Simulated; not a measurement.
How methods differ on Si2H3F3 (SMILES F[Si](F)(F)[SiH3])

Si2H3F3 has 8 atoms, charge 0, and is taken as a singlet. SMILES: `F[Si](F)(F)[SiH3]`. Geometry: optimised at r2SCAN/def2-SVP.

```xyz
8

F     1.3219   -1.0568    1.5289
Si    0.5324   -0.9868    0.1280
F    -0.5000   -2.2216    0.1070
F     1.6121   -1.2559   -1.0351
Si   -0.5501    1.0493   -0.1525
H    -1.5308    1.2303    0.9564
H     0.4641    2.1422   -0.1228
H    -1.2573    1.0423   -1.4655
```

Quantity: the dissociation energy of the Si5–Si2 bond into doublet SiH3 and doublet SiF3 (shapes relaxed at r2SCAN/def2-SVP, no zero-point term), in eV. The values are calculated.

```tsv
level	kind	program	value (eV)	CPU time (all runs)
HF/def2-SVP	Hartree–Fock	unnamed code	2.82	1.1 s
PBE/def2-SVP	GGA	unnamed code	3.53	3.1 s
r2SCAN/def2-SVP	meta-GGA	unnamed code	3.46	8.2 s
B3LYP/def2-SVP	global hybrid	unnamed code	3.51	4.4 s
wB97M-V/def2-SVP	range-separated hybrid	unnamed code	3.83	20 s
MP2/def2-SVP	perturbation theory	unnamed code	3.45	1.4 s
```

The values span 2.82 to 3.83 eV. Hartree–Fock misses the correlation of the electron pair that is broken and comes out low. Measured bond enthalpies also hold zero-point and thermal terms, a few tenths of an eV less. In so small a basis fixed costs decide the times, and correlated methods can beat functionals. Times are those of the runs behind each value, whatever else they computed, on shared processors: orders of magnitude only.

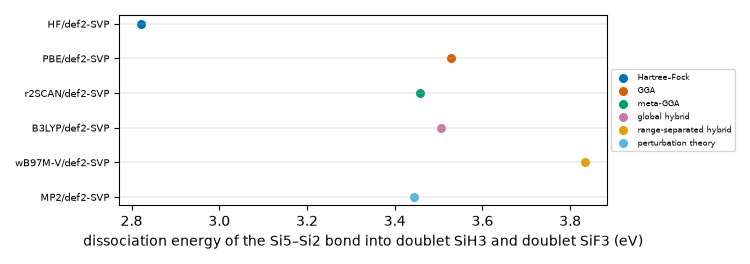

The values of the table, level by level.

Hardware for the timed runs behind this: one thread of Arm Neoverse V2. The hosts were shared, and the program was a development build.
